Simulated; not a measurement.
## BaLiCl3 (built on the sites of a database entry of BaLiF3), mode at q = (0, -0.5, -0.5) of 73.1i cm⁻¹, pattern of space group no. 127: energy from the parent against largest atomic shift, fitted and tested on a withheld row

System: BaLiCl3 (built on the sites of a database entry of BaLiF3), mode at q = (0, -0.5, -0.5) of 73.1i cm⁻¹, pattern of space group no. 127, 2 Ba, 2 Li and 6 Cl in the cell. Cell as run: a = 4.792, b = 6.777, c = 6.777 Å, angles 90.0, 90.0, 90.0°, 10 atoms. From the study “BaLiCl3 (built on the sites of a database entry of BaLiF3): a soft mode frozen in”.

Method: DFT PBEsol, scalar-relativistic, plane waves, PAW. Settings shared by all rows: cutoff 420 eV, 4×4×4 k-mesh. Each path keeps the symmetry of its pattern, so a lower phase may lie along a pattern not tried. Spin-orbit coupling is left out, which can matter for the heavy elements here. The starting cell was built on a prototype and not taken from a measurement, so the phase need not exist.

Results; the value marked ? is withheld:

```csv
largest atomic shift (Å),energy from the parent (meV/atom)
0,0.00
0.04,-0.22
0.08,-0.87
0.14,?
0.22,-5.76
0.32,-9.99
0.45,-12.34
0.6,-3.05
```

What energy from the parent should the row at largest atomic shift = 0.14 Å hold? Fit a suitable law to the other rows.

**Law.** Measured from the parent, where it is zero, the energy is expanded in even powers of the amplitude, as for a mode whose two signs are alike. In symbols, E = c2 u² + c4 u⁴ + c6 u⁶, with energy from the parent in meV/atom.

**Fit.** Least squares on 6 rows gives c2 = -138.12, c4 = 408.407 and c6 = -134.108.

```csv
largest atomic shift (Å),computed,fit,computed − fit
0.04,-0.22,-0.220,0.000
0.08,-0.87,-0.867,-0.003
0.22,-5.76,-5.743,-0.017
0.32,-9.99,-10.005,0.015
0.45,-12.34,-12.336,-0.004
0.6,-3.05,-3.051,0.001
```

The quadratic term is negative, so the parent is unstable along this mode; the fit's minimum lies at u = 0.431 Å, 12.4 meV/atom down.

**Prediction.** At largest atomic shift = 0.14 Å the law predicts -2.551 meV/atom. The computed value is -2.57 meV/atom, 0.019 below the prediction (0.7 % of it). The row lies between fitted rows, so this is an interpolation. The miss is 2 times the rms residual of the fit, 0.009.

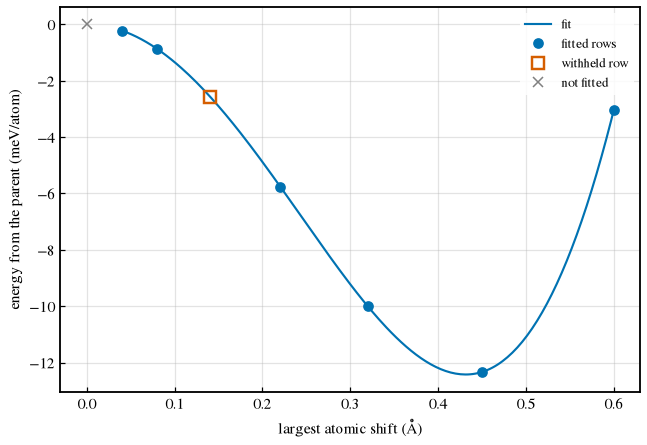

The rows, the fitted law and the withheld row.

Wall times in the study that this comes from, which may hold more runs than are used here (PBEsol, BaLiCl3, cutoff 420 eV), all on 4 threads of Arm Neoverse V2, shared host:

| run | atoms | k-mesh | q-mesh | runs | wall time |
| --- | --- | --- | --- | --- | --- |
| SCF | 5 | 4×4×4 | – | 3 | 0.49 to 0.84 s each |
| cell relaxation | 5 | 6×6×6 | – | 1 | 4.3 s |
| cell relaxation | 5 | 4×4×4 | – | 2 | 1.7 to 1.9 s each |
| DFPT phonons and Raman tensors | 5 | 4×4×4 | – | 1 | 71 s |
| DFPT phonons | 5 | 4×4×4 | 2×2×2 | 1 | 42 s |
| SCF | 10 | 4×4×4 | – | 33 | 1.4 to 4.2 s each |
| cell relaxation | 10 | 4×4×4 | – | 3 | 13 to 20 s each |

[Logs are printed without paths, hosts, clocks, repeated set-up lines and the standing remarks that a program may print on its own settings, such as how far it seeks lower states.]

[Hosts, paths, dates, database ids (printed as entryN), source tags and the programs' standing remarks are cut or masked in the printed files.]
